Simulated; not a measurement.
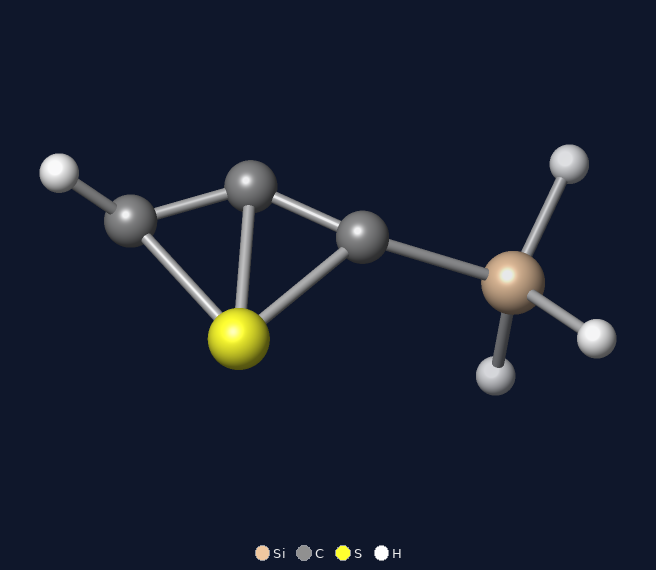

The structure as it stands in the input.

Input file:

```yaml
crystal:
  periodic: [false, false, false]
  atoms:
    - {symbol: Si, position_ang: [0.850990, -0.842728, -1.268008]}
    - {symbol: C, position_ang: [-0.097970, -0.288530, 0.201084]}
    - {symbol: C, position_ang: [-0.079236, 0.499370, 1.250657]}
    - {symbol: C, position_ang: [-0.843988, 1.475100, 1.737381]}
    - {symbol: S, position_ang: [-1.738537, 0.625808, 0.295017]}
    - {symbol: H, position_ang: [1.187038, 0.281658, -2.180116]}
    - {symbol: H, position_ang: [2.093355, -1.462454, -0.745122]}
    - {symbol: H, position_ang: [0.049308, -1.844719, -2.009328]}
    - {symbol: H, position_ang: [-1.332558, 1.510196, 2.701434]}
basis:
  gaussian: {orbitals: def2-SVP}
hamiltonian: {xc: {name: PBE}, dispersion: d4}
md: {timestep: 0.5 fs, n_steps: 50, ensemble: nvt_nose_hoover, temperature: 700, initial_velocities: maxwell_boltzmann, seed: 255}
```

Command:

```sh
dft run in.yaml --threads 2 --pin off --events-out ev --progress --plain --max-ram 4352MiB
```

Result (its end):

```
mean field -21862.27633309 eV, -803.4238364579 hartree, gradient 2.0e-5 eV, S^2 0.000000; 1 other end points of the search recorded, 0 dependent functions left out
the calculation of the forces begins
reference -21862.27636687 eV, -803.4238376994 hartree; 26, 26 occupied and 72, 72 virtual orbitals, 1107 factors
md step    50: t =    25.00 fs  T =   262.1 K  F+E_penalty+E_count = -21862.51602624 eV  E_kin = 0.237148 eV  conserved = -21862.28711719 eV  (32 SCF iters, 3 dispersion substeps)
Total energy: -21862.51606002 eV, -803.4326462602 hartree
Atom 0 at     0.904233    -0.920614    -1.327200 Å, force     0.765337    -1.313735     0.855147 eV/Å
Atom 1 at    -0.028634    -0.216380     0.180215 Å, force     0.120547     0.238776    -0.414053 eV/Å
Atom 2 at    -0.043869     0.646981     1.223015 Å, force     0.889182    -1.702707    -1.023991 eV/Å
Atom 3 at    -0.947171     1.368478     1.844390 Å, force    -1.121449     1.248350     0.654569 eV/Å
Atom 4 at    -1.789749     0.681972     0.330894 Å, force     0.318413    -0.417423    -0.472768 eV/Å
Atom 5 at     1.329747     0.009492    -2.439136 Å, force     0.087107     0.155967     0.267614 eV/Å
Atom 6 at     2.201944    -1.761299    -0.684498 Å, force    -1.438065     1.189866    -0.697999 eV/Å
Atom 7 at     0.104970    -2.017185    -2.075460 Å, force     0.085601     0.558352     0.569844 eV/Å
Atom 8 at    -1.512247     1.289301     2.777052 Å, force     0.293328     0.042553     0.261637 eV/Å
Dipole moment:    -0.081942    -0.021434     0.073411 e Å
```

Self-consistency was reached.

Run time: the run behind this (9 atoms in its input) needed 87 s (wall time) on 2 threads of Arm Neoverse V1. The host was shared, so the time is rough. The program was a development build.
